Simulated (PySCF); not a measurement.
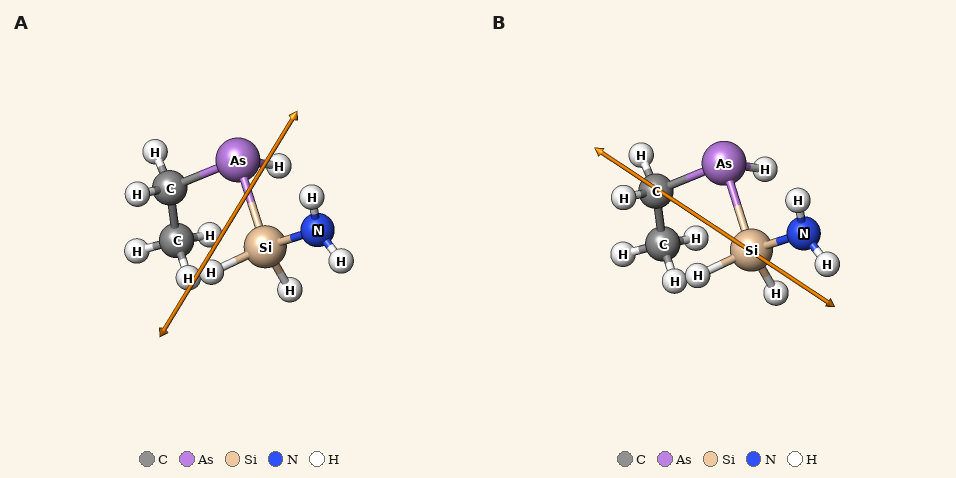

The double arrows show the directions of two transition dipoles from the ground state (lengths mean nothing). Computed geometry: PBE0-D3(BJ)/def2-SVP optimisation. No frequency run is at hand to confirm it as a minimum. Properties computed with TDDFT HF/def2-SVPD, vertical, gas phase, core orbitals frozen in the response (PySCF 2.14.0).

### One belongs to singlet state 7 and one to singlet state 9. Which is which?

A: state 7, 8.35 eV (149 nm), oscillator strength 0.094, of mixed character, with the largest part HOMO−2 → LUMO (weight 0.24).
B: state 9, 8.54 eV (145 nm), oscillator strength 0.017, of mixed character, with the largest part HOMO → LUMO+4 (weight 0.29).

Run time: the TDDFT HF/def2-SVPD run behind this (15 atoms in its input) needed 22 s (wall time) on one thread of Arm Neoverse V1, with a peak memory of 0.77 GiB. The host was shared with other jobs, which can slow a run.
